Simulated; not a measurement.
# States layer by layer in ScI₃ monolayer

The density of states of ScI₃ monolayer, projected onto the atoms of each layer (PBE-D3(BJ), 6 × 6 k-points in the plane). Symbols along the top name the layers, the dashed line is the valence edge. The brightest or darkest 1 % of values share one colour.

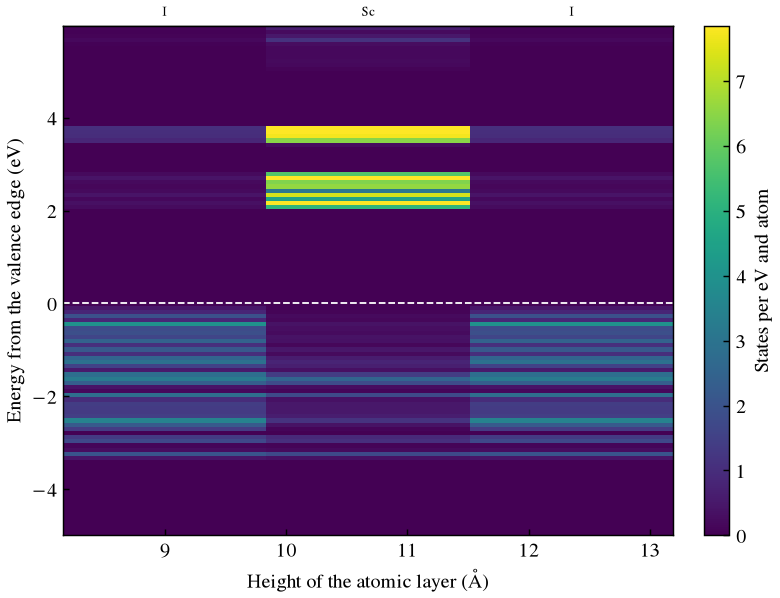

On this mesh of k-points the gap is 2.04 eV, and no layer has states in it. In the top 1 eV of the valence band the I layers at 9.0 and 12.4 Å have the most states per atom (1.59 per eV), in the lowest 1 eV of the conduction band the Sc layer at 10.7 Å (5.32). Spin–orbit coupling is left out. Whether such a sheet can be made isn't tested here.

Unless a measurement is named, the values are calculated.

Measured cost: 37 s on 4 threads of Intel Xeon Platinum 8375C at 2.90GHz (Ice Lake), shared host (SCF, bands and DOS, PBE-D3(BJ), ScI3, 8 atoms, k-mesh 6×6×1, cutoff 420 eV).
